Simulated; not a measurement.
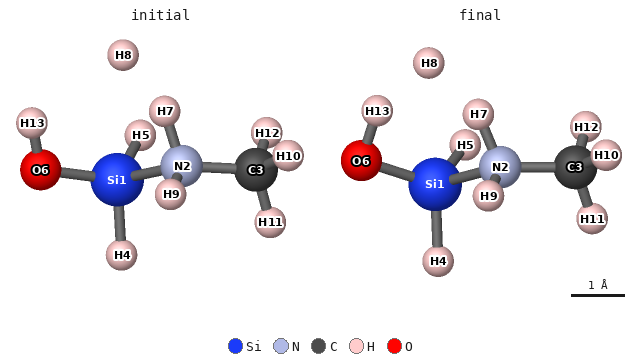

The structure of CH₉NOSi before (left) and after (right) a constrained relaxation, at one scale.

Style: ball-and-stick. Shown at a tilt.

The reaction that was planned forms Si1–H8, N2–H7 and breaks Si1–N2, H7–H8 (atoms numbered from 1 in input order).

Computed with RKS PBE0-D4/def2-SVP. Settings: held fixed: the distance between atoms 1 (Si) and 8 (H), the distance between atoms 2 (N) and 7 (H), the distance between atoms 1 (Si) and 2 (N), the distance between atoms 7 (H) and 8 (H), counting from 1; force threshold 0.04 eV/Å; at most 150 steps.

What changed between the two?

Answer. After 9 geometry steps the energy has fallen by 4.20 kcal/mol. The largest force component left free by the constraints goes from 1.5 to 0.038 eV/Å. The largest move after the best rigid fit is that of H13, 0.54 Å. By element the largest moves are H 0.54 Å, O 0.18 Å, Si 0.10 Å, C 0.05 Å, N 0.05 Å. Among the contacts that change: O6–H13 0.964 → 1.052 Å, Si1–H5 1.445 → 1.486 Å, Si1–H4 1.458 → 1.488 Å, Si1–O6 1.601 → 1.621 Å. Bond angles that change, for instance: Si1–O6–H13 113.9° → 98.0°, H4–Si1–O6 103.9° → 112.5°, H4–Si1–H5 114.7° → 110.0°.

Timing: the PBE0-D4/def2-SVP run behind this (13 atoms in its input) took 17 s on 4 threads of Arm Neoverse V1. The command was `dft run in.yaml --threads 4 --pin off --events-out ev --progress --plain --max-ram 9574MiB`. The host was shared with other jobs. The program was a development build.
